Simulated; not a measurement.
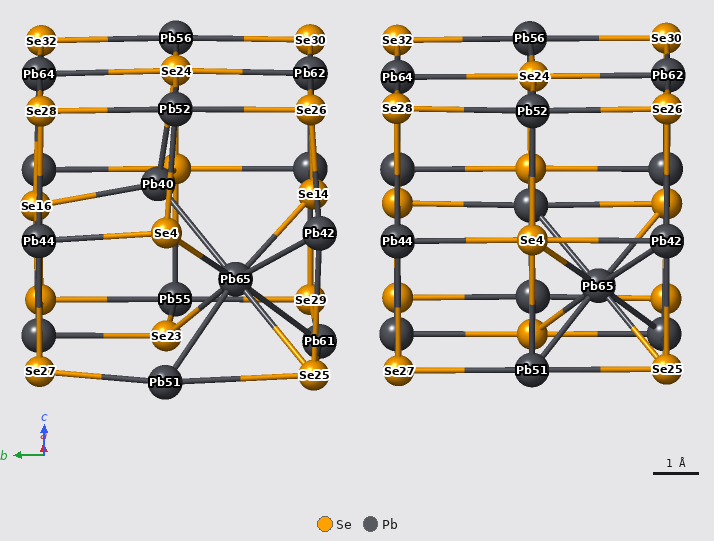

Two geometries of a defect cell of composition Se$_{32}$Pb$_{33}$ (cell charge +1), drawn at one scale. One is the start of a relaxation, the other its converged end. Style: ball-and-stick. Shown: the atoms within 5.8 Å of the atom that moves most (axes of the cell of the calculation (origin shifted)), from a free direction.

Method: DFT, PBEsol, PAW, plane waves. (plane-wave cutoff 420 eV; k-point mesh 1 × 1 × 1; mesh shifted by (0.25, 0.25, 0.25); collinear spin; atoms relaxed in a fixed cell; force threshold 0.03 eV/Å; at most 80 steps)

### Which one is relaxed?

The left one is the relaxed one. The atoms of the start lie slightly off their symmetric places, so part of the fall in energy undoes that. The largest move is that of a Pb atom, 0.65 Å along [1 1 1]. Largest moves by element: Pb 0.65 Å, Se 0.31 Å. The cell stays as it was. Among the contacts that change: Pb–Pb 2.615 → 3.131 Å, Pb–Se 3.021 → 3.532 Å, Pb–Se 2.988 → 3.480 Å, Pb–Pb 2.654 → 3.133 Å. Among the angles between lasting bonds that change: Se–Pb–Se 89.3° → 105.0°, Se–Pb–Se 90.3° → 105.0°, Se–Pb–Pb 126.3° → 113.6°. After 7 geometry steps the energy has fallen by 4.895 eV per cell of the calculation. Largest force component: 3 eV/Å at the start, 0.017 eV/Å at the end.

Limits of the set-up: the cell is charged, on a uniform background, and energies carry no finite-size correction.

Timing: the PBEsol relaxation behind this (65 atoms in its input) took 14 s of wall time on one NVIDIA GB200 GPU, with 8 threads of Arm Neoverse V2. Command: `dft run in.yaml --threads 8 --pin off --max-ram 118750MiB --runs-dir r --events-out ev --progress --plain --backend cuda --devices 0, --max-vram 170GiB`. The host was shared, so the time is rough. The program was a development build.
